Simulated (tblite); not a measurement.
C3H8N2Si2: geometry relaxation

The run: geometry relaxation of C3H8N2Si2. Method and program: GFN2-xTB geometry optimisation, gas phase (tblite 0.8.0).

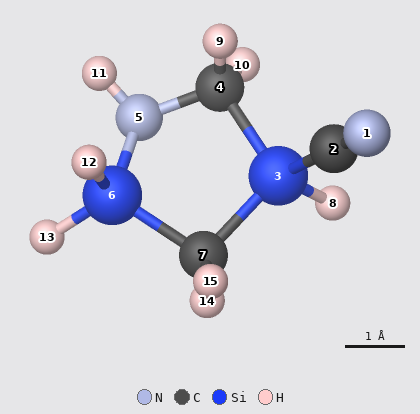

Figure 1. The input geometry (ball-and-stick view, seen at a tilt; atoms are numbered from 1 in the order of the input).

The input:
```
{"job": {"xc": "GFN2-xTB", "basis": "xTB", "kind": "relax"}, "charge": 0, "multiplicity": 1}
N      0.999800     3.445800     0.868400
C      0.793800     2.484500     0.249100
Si     0.491500     0.895700    -0.705500
C     -1.359900     0.408800    -0.594600
N     -1.344400    -1.002200    -0.150200
Si     0.009500    -1.521400     0.745400
C      1.446100    -0.568800     0.021100
H      0.883200     1.055200    -2.134500
H     -1.858800     1.025800     0.158100
H     -1.868600     0.508100    -1.545800
H     -2.221100    -1.256800     0.296200
H     -0.247300    -1.107900     2.143200
H      0.147100    -2.983800     0.629800
H      1.949600    -1.128100    -0.776000
H      2.175000    -0.246900     0.773200
```

The first line tells a small driver script what to run in tblite; the rest is the geometry in Å.

Hardware: 1 CPU thread, shared host.

Command:
```bash
OMP_NUM_THREADS=1 python <driver script> task.json out
```

Output:
```
step      E/eV     max force
  0    -537.28455    1.972
  1    -537.26450    5.791
  2    -537.37460    0.823
  3    -537.39630    0.435
  4    -537.42745    0.475
  5    -537.45905    0.609
  6    -537.48232    0.382
  7    -537.50312    0.341
  8    -537.52111    0.345
  9    -537.53718    0.329
 10    -537.54811    0.324
 11    -537.55519    0.213
 12    -537.56008    0.166
 13    -537.56357    0.144
 14    -537.56612    0.112
 15    -537.56763    0.074
 16    -537.56858    0.067
 17    -537.56930    0.061
 18    -537.56983    0.058
 19    -537.57021    0.051
 20    -537.57050    0.045
 21    -537.57072    0.039
 22    -537.57087    0.032
 23    -537.57101    0.036
 24    -537.57119    0.047
 25    -537.57141    0.048
 26    -537.57158    0.033
 27    -537.57169    0.029
 28    -537.57179    0.027
 29    -537.57192    0.041
 30    -537.57206    0.044
 31    -537.57218    0.035
 32    -537.57226    0.029
 33    -537.57234    0.030
 34    -537.57245    0.035
 35    -537.57256    0.028
 36    -537.57266    0.022
 37    -537.57273    0.020
 38    -537.57281    0.026
 39    -537.57293    0.035
 40    -537.57305    0.030
 41    -537.57315    0.031
 42    -537.57323    0.025
 43    -537.57330    0.021
 44    -537.57337    0.021
 45    -537.57345    0.026
 46    -537.57351    0.024
 47    -537.57356    0.019
 48    -537.57361    0.023
 49    -537.57366    0.019
 50    -537.57369    0.013
 51    -537.57372    0.011
 52    -537.57374    0.015
 53    -537.57377    0.021
 54    -537.57381    0.021
 55    -537.57384    0.014
 56    -537.57386    0.007
 57    -537.57386    0.006
 58    -537.57387    0.008
 59    -537.57388    0.012
 60    -537.57390    0.014
 61    -537.57392    0.012
 62    -537.57394    0.009
 63    -537.57395    0.009
 64    -537.57397    0.013
 65    -537.57398    0.015
 66    -537.57400    0.012
 67    -537.57400    0.044
 68    -537.57401    0.007
 69    -537.57402    0.008
 70    -537.57403    0.011
 71    -537.57403    0.006
 72    -537.57403    0.005
 73    -537.57403    0.005
 74    -537.57404    0.009
 75    -537.57404    0.009
 76    -537.57405    0.006
 77    -537.57405    0.003
 78    -537.57405    0.004
 79    -537.57405    0.007
 80    -537.57406    0.010
 81    -537.57407    0.009
 82    -537.57407    0.005
 83    -537.57407    0.005
 84    -537.57408    0.006
 85    -537.57408    0.010
 86    -537.57409    0.016
 87    -537.57411    0.018
 88    -537.57413    0.012
 89    -537.57414    0.009
 90    -537.57415    0.010
 91    -537.57417    0.017
 92    -537.57421    0.022
 93    -537.57426    0.025
 94    -537.57431    0.015
 95    -537.57434    0.016
 96    -537.57437    0.016
 97    -537.57441    0.017
 98    -537.57445    0.012
 99    -537.57447    0.011
100    -537.57449    0.012
101    -537.57452    0.012
102    -537.57454    0.014
103    -537.57456    0.013
104    -537.57457    0.006
105    -537.57458    0.006
106    -537.57458    0.004
107    -537.57458    0.003
```

Trajectory as extended XYZ (Å, eV, eV/Å), 12 frames, from step=0 to step=107:
```
15
Properties=species:S:1:pos:R:3:forces:R:3 step=0 energy=-537.28455
N     0.9998    3.4458    0.8684   -0.3550  -1.6170  -1.0720
C     0.7938    2.4845    0.2491    0.2940   1.3830   0.9520
Si    0.4915    0.8957   -0.7055    0.2910   0.3970  -0.9060
C    -1.3599    0.4088   -0.5946    0.7140  -0.5340   0.6510
N    -1.3444   -1.0022   -0.1502   -0.7980   0.6720  -0.2820
Si    0.0095   -1.5214    0.7454   -0.0080  -1.0160   1.0980
C     1.4461   -0.5688    0.0211    0.2620   0.4970  -0.1540
H     0.8832    1.0552   -2.1345   -0.1020   0.2010   0.3150
H    -1.8588    1.0258    0.1581   -0.1700   0.0750  -0.1430
H    -1.8686    0.5081   -1.5458   -0.2390  -0.0510  -0.0920
H    -2.2211   -1.2568    0.2962    0.0260  -0.0270  -0.4850
H    -0.2473   -1.1079    2.1432    0.3220  -0.1370   0.0690
H     0.1471   -2.9838    0.6298   -0.0840   0.2380  -0.0370
H     1.9496   -1.1281   -0.7760   -0.0310   0.2080   0.3760
H     2.1750   -0.2469    0.7732   -0.1230  -0.2890  -0.2910
15
Properties=species:S:1:pos:R:3:forces:R:3 step=9 energy=-537.53718
N     0.9847    3.4091    0.8455   -0.0440  -0.1880  -0.1290
C     0.7954    2.4695    0.2142    0.0330   0.1300   0.0210
Si    0.5134    0.9144   -0.7961    0.1230   0.0970  -0.0270
C    -1.3142    0.4001   -0.5581   -0.0530   0.1480  -0.1770
N    -1.3379   -0.9678   -0.0841    0.1910  -0.0980   0.1280
Si   -0.0109   -1.5586    0.8471   -0.1510   0.1090  -0.0280
C     1.3909   -0.5448    0.0399   -0.0410   0.0500  -0.0970
H     0.8924    1.1882   -2.2057   -0.1030  -0.0170   0.3120
H    -1.8441    1.0637    0.1366    0.0780   0.0850   0.0470
H    -1.8653    0.4592   -1.5011   -0.0320  -0.0220  -0.0790
H    -2.2786   -1.2706    0.1086   -0.0170  -0.1680   0.0070
H    -0.1150   -1.1800    2.2725    0.0980  -0.1600  -0.0600
H     0.1110   -3.0014    0.6190   -0.0680   0.1000   0.0490
H     1.9214   -1.1090   -0.7173   -0.0170  -0.2390  -0.1170
H     2.1523   -0.2642    0.7569    0.0010   0.1750   0.1500
15
Properties=species:S:1:pos:R:3:forces:R:3 step=19 energy=-537.57021
N     0.9804    3.4087    0.8350    0.0010  -0.0020  -0.0200
C     0.7985    2.4712    0.2015   -0.0080  -0.0140   0.0050
Si    0.5149    0.9135   -0.7979    0.0280   0.0180   0.0180
C    -1.3191    0.4107   -0.5705    0.0200   0.0310  -0.0130
N    -1.3314   -0.9492   -0.0635   -0.0160   0.0260   0.0010
Si   -0.0155   -1.5444    0.8624    0.0120   0.0060  -0.0130
C     1.3863   -0.5461    0.0367    0.0250   0.0260  -0.0100
H     0.8778    1.2242   -2.1852   -0.0060  -0.0090   0.0060
H    -1.8226    1.1017    0.1194   -0.0320  -0.0260   0.0000
H    -1.8749    0.4507   -1.5119    0.0010  -0.0150  -0.0060
H    -2.2613   -1.3169    0.0624   -0.0080  -0.0040   0.0150
H    -0.0486   -1.2478    2.3025    0.0050  -0.0050   0.0290
H     0.0706   -2.9833    0.6293   -0.0300  -0.0390  -0.0140
H     1.9051   -1.1556   -0.6994    0.0000   0.0040  -0.0030
H     2.1354   -0.2291    0.7573    0.0090   0.0050   0.0060
15
Properties=species:S:1:pos:R:3:forces:R:3 step=29 energy=-537.57192
N     0.9816    3.4186    0.8251    0.0040   0.0230   0.0120
C     0.7975    2.4730    0.2050   -0.0010   0.0040  -0.0100
Si    0.5156    0.9157   -0.7910    0.0010  -0.0120   0.0100
C    -1.3195    0.4131   -0.5712    0.0060  -0.0050   0.0020
N    -1.3288   -0.9433   -0.0550   -0.0360   0.0180  -0.0090
Si   -0.0109   -1.5467    0.8617   -0.0010  -0.0040  -0.0230
C     1.3920   -0.5437    0.0394    0.0090   0.0010  -0.0020
H     0.8738    1.2207   -2.1801    0.0040   0.0030  -0.0070
H    -1.8412    1.0999    0.1094    0.0100   0.0010  -0.0140
H    -1.8652    0.4410   -1.5196    0.0050  -0.0080   0.0020
H    -2.2585   -1.3118    0.0713    0.0010  -0.0070   0.0150
H    -0.0351   -1.2652    2.3049    0.0080   0.0040   0.0320
H     0.0411   -2.9868    0.6184    0.0110  -0.0190  -0.0120
H     1.9107   -1.1507   -0.6994   -0.0060   0.0100   0.0070
H     2.1426   -0.2258    0.7592   -0.0150  -0.0100  -0.0020
15
Properties=species:S:1:pos:R:3:forces:R:3 step=38 energy=-537.57281
N     0.9835    3.4336    0.8174   -0.0010   0.0060  -0.0030
C     0.7976    2.4846    0.2029   -0.0020  -0.0160  -0.0020
Si    0.5167    0.9191   -0.7832   -0.0140  -0.0170  -0.0030
C    -1.3186    0.4108   -0.5741   -0.0060   0.0030   0.0110
N    -1.3353   -0.9383   -0.0395   -0.0120   0.0130  -0.0180
Si   -0.0116   -1.5548    0.8590    0.0030   0.0040  -0.0190
C     1.3895   -0.5444    0.0428    0.0120   0.0060  -0.0040
H     0.8748    1.2204   -2.1738    0.0070   0.0060   0.0020
H    -1.8475    1.1061    0.0912   -0.0050   0.0090   0.0000
H    -1.8539    0.4278   -1.5291    0.0060  -0.0140   0.0080
H    -2.2648   -1.3058    0.0920    0.0070   0.0200   0.0020
H    -0.0177   -1.2828    2.3050   -0.0050  -0.0110   0.0230
H     0.0343   -2.9932    0.5994    0.0160  -0.0050  -0.0020
H     1.9120   -1.1430   -0.6999   -0.0030  -0.0030   0.0090
H     2.1366   -0.2321    0.7682   -0.0020  -0.0010  -0.0030
15
Properties=species:S:1:pos:R:3:forces:R:3 step=48 energy=-537.57361
N     0.9818    3.4450    0.8012   -0.0020   0.0040   0.0090
C     0.7954    2.4867    0.2015    0.0020  -0.0020  -0.0040
Si    0.5168    0.9180   -0.7791   -0.0180  -0.0050  -0.0130
C    -1.3201    0.4129   -0.5763    0.0000  -0.0090   0.0030
N    -1.3422   -0.9286   -0.0228   -0.0060   0.0100   0.0040
Si   -0.0122   -1.5612    0.8558    0.0000   0.0010  -0.0090
C     1.3883   -0.5459    0.0459    0.0070   0.0130  -0.0030
H     0.8826    1.2248   -2.1665    0.0000  -0.0020  -0.0050
H    -1.8585    1.1177    0.0717    0.0130  -0.0050  -0.0030
H    -1.8458    0.4121   -1.5371    0.0070   0.0010   0.0060
H    -2.2743   -1.2845    0.1210    0.0110   0.0020   0.0020
H    -0.0117   -1.3177    2.3072   -0.0090   0.0000   0.0120
H     0.0486   -2.9955    0.5760   -0.0040  -0.0070  -0.0090
H     1.9152   -1.1425   -0.6950   -0.0040  -0.0030   0.0040
H     2.1317   -0.2333    0.7745    0.0030   0.0010   0.0050
15
Properties=species:S:1:pos:R:3:forces:R:3 step=58 energy=-537.57387
N     0.9780    3.4452    0.7995   -0.0020  -0.0030   0.0010
C     0.7946    2.4878    0.1973    0.0010   0.0000   0.0000
Si    0.5174    0.9177   -0.7821   -0.0070   0.0020  -0.0030
C    -1.3188    0.4129   -0.5769    0.0000   0.0000  -0.0020
N    -1.3434   -0.9236   -0.0131    0.0010   0.0020  -0.0010
Si   -0.0108   -1.5633    0.8553   -0.0060   0.0000   0.0020
C     1.3884   -0.5432    0.0487    0.0010   0.0010  -0.0010
H     0.8840    1.2232   -2.1699   -0.0020  -0.0060   0.0000
H    -1.8562    1.1234    0.0652    0.0020  -0.0020  -0.0020
H    -1.8427    0.4055   -1.5385   -0.0020   0.0040   0.0030
H    -2.2752   -1.2772    0.1358    0.0000   0.0040  -0.0010
H    -0.0169   -1.3343    2.3095    0.0050  -0.0010   0.0000
H     0.0504   -2.9954    0.5600    0.0010  -0.0010  -0.0010
H     1.9157   -1.1419   -0.6901    0.0080  -0.0010  -0.0020
H     2.1311   -0.2288    0.7771    0.0000   0.0010   0.0060
15
Properties=species:S:1:pos:R:3:forces:R:3 step=68 energy=-537.57401
N     0.9723    3.4409    0.8013    0.0000  -0.0030  -0.0040
C     0.7936    2.4861    0.1935    0.0000   0.0020   0.0000
Si    0.5180    0.9157   -0.7861   -0.0010   0.0000   0.0000
C    -1.3186    0.4152   -0.5777    0.0010  -0.0010   0.0030
N    -1.3450   -0.9190   -0.0090    0.0010  -0.0030   0.0000
Si   -0.0108   -1.5644    0.8527   -0.0010  -0.0020   0.0010
C     1.3893   -0.5414    0.0511    0.0020  -0.0010   0.0000
H     0.8820    1.2122   -2.1763    0.0020   0.0020   0.0010
H    -1.8531    1.1287    0.0635   -0.0020   0.0010  -0.0030
H    -1.8446    0.4058   -1.5383    0.0010   0.0030   0.0060
H    -2.2776   -1.2688    0.1441   -0.0010  -0.0010   0.0000
H    -0.0115   -1.3458    2.3086   -0.0010   0.0020  -0.0030
H     0.0511   -2.9947    0.5487   -0.0010  -0.0020  -0.0020
H     1.9250   -1.1389   -0.6825    0.0010  -0.0030  -0.0030
H     2.1256   -0.2237    0.7847   -0.0020   0.0060   0.0040
15
Properties=species:S:1:pos:R:3:forces:R:3 step=77 energy=-537.57405
N     0.9717    3.4403    0.7991    0.0010   0.0020  -0.0020
C     0.7934    2.4856    0.1911    0.0000   0.0010   0.0010
Si    0.5179    0.9146   -0.7871    0.0000   0.0010  -0.0010
C    -1.3188    0.4157   -0.5765    0.0000  -0.0010   0.0000
N    -1.3456   -0.9184   -0.0077   -0.0010  -0.0020  -0.0020
Si   -0.0107   -1.5661    0.8513    0.0000   0.0010   0.0000
C     1.3894   -0.5414    0.0516    0.0010   0.0010   0.0010
H     0.8834    1.2109   -2.1768    0.0000   0.0000  -0.0020
H    -1.8526    1.1299    0.0644    0.0010  -0.0010   0.0000
H    -1.8452    0.4070   -1.5367   -0.0020   0.0000   0.0020
H    -2.2781   -1.2678    0.1462   -0.0010  -0.0010   0.0000
H    -0.0107   -1.3479    2.3071   -0.0010  -0.0030   0.0000
H     0.0502   -2.9961    0.5445    0.0000   0.0020   0.0000
H     1.9290   -1.1382   -0.6798    0.0000   0.0000   0.0000
H     2.1222   -0.2200    0.7873    0.0010  -0.0010   0.0030
15
Properties=species:S:1:pos:R:3:forces:R:3 step=87 energy=-537.57411
N     0.9749    3.4449    0.7871    0.0030   0.0160   0.0070
C     0.7946    2.4877    0.1838    0.0000  -0.0020  -0.0010
Si    0.5175    0.9135   -0.7877   -0.0010  -0.0040  -0.0080
C    -1.3194    0.4162   -0.5741    0.0020   0.0010   0.0030
N    -1.3467   -0.9196   -0.0092    0.0000  -0.0010   0.0000
Si   -0.0113   -1.5696    0.8473   -0.0010   0.0000   0.0010
C     1.3895   -0.5392    0.0565   -0.0010   0.0000  -0.0020
H     0.8839    1.2064   -2.1781   -0.0030  -0.0050   0.0000
H    -1.8486    1.1295    0.0716   -0.0040   0.0000  -0.0010
H    -1.8501    0.4119   -1.5321    0.0030   0.0000   0.0050
H    -2.2794   -1.2671    0.1488    0.0020   0.0010  -0.0050
H    -0.0117   -1.3605    2.3042   -0.0030   0.0010   0.0050
H     0.0493   -2.9978    0.5340    0.0030  -0.0040  -0.0030
H     1.9370   -1.1330   -0.6713    0.0000  -0.0040  -0.0020
H     2.1159   -0.2153    0.7975   -0.0010   0.0010   0.0010
15
Properties=species:S:1:pos:R:3:forces:R:3 step=97 energy=-537.57441
N     0.9957    3.4767    0.7274    0.0010   0.0120   0.0060
C     0.8050    2.5069    0.1479    0.0020  -0.0060  -0.0030
Si    0.5163    0.9121   -0.7863   -0.0040  -0.0150  -0.0060
C    -1.3204    0.4231   -0.5542   -0.0010  -0.0010   0.0020
N    -1.3474   -0.9256   -0.0194   -0.0030   0.0030   0.0020
Si   -0.0148   -1.5881    0.8325    0.0030   0.0050  -0.0030
C     1.3863   -0.5304    0.0784    0.0040   0.0000   0.0010
H     0.8746    1.1722   -2.1860   -0.0020  -0.0050   0.0110
H    -1.8359    1.1238    0.1159    0.0000   0.0050  -0.0050
H    -1.8644    0.4439   -1.5043   -0.0040  -0.0050   0.0090
H    -2.2807   -1.2727    0.1367    0.0040  -0.0010  -0.0070
H    -0.0278   -1.4171    2.2944   -0.0040   0.0050   0.0040
H     0.0583   -3.0086    0.4870    0.0000   0.0020  -0.0070
H     1.9659   -1.1143   -0.6323    0.0000   0.0040  -0.0050
H     2.0851   -0.1940    0.8404    0.0020  -0.0030   0.0030
15
Properties=species:S:1:pos:R:3:forces:R:3 step=107 energy=-537.57458
N     1.0087    3.4982    0.6853    0.0010   0.0020   0.0010
C     0.8132    2.5185    0.1242   -0.0030  -0.0010   0.0000
Si    0.5149    0.9095   -0.7825   -0.0010  -0.0010  -0.0020
C    -1.3221    0.4281   -0.5397    0.0000  -0.0010   0.0000
N    -1.3487   -0.9269   -0.0218    0.0000   0.0010   0.0000
Si   -0.0163   -1.5991    0.8226    0.0010   0.0010   0.0000
C     1.3860   -0.5250    0.0942   -0.0010   0.0000   0.0000
H     0.8682    1.1460   -2.1871    0.0010  -0.0010   0.0010
H    -1.8282    1.1237    0.1432    0.0000  -0.0010  -0.0010
H    -1.8756    0.4617   -1.4836    0.0000   0.0010   0.0020
H    -2.2815   -1.2794    0.1243    0.0010   0.0010   0.0000
H    -0.0396   -1.4523    2.2871    0.0010   0.0010   0.0010
H     0.0644   -3.0125    0.4505    0.0000   0.0010  -0.0020
H     1.9851   -1.0993   -0.6082   -0.0010  -0.0010   0.0010
H     2.0672   -0.1831    0.8696    0.0000  -0.0010   0.0000
```

Results in brief:

| quantity | value |
| --- | --- |
| outcome | converged |
| total energy | −537.5746 eV |
| wall time | 0.68 s |
| peak memory | 0.18 GiB |

Hardware: one thread of Intel Xeon 6975P-C. The machine was shared with other jobs.
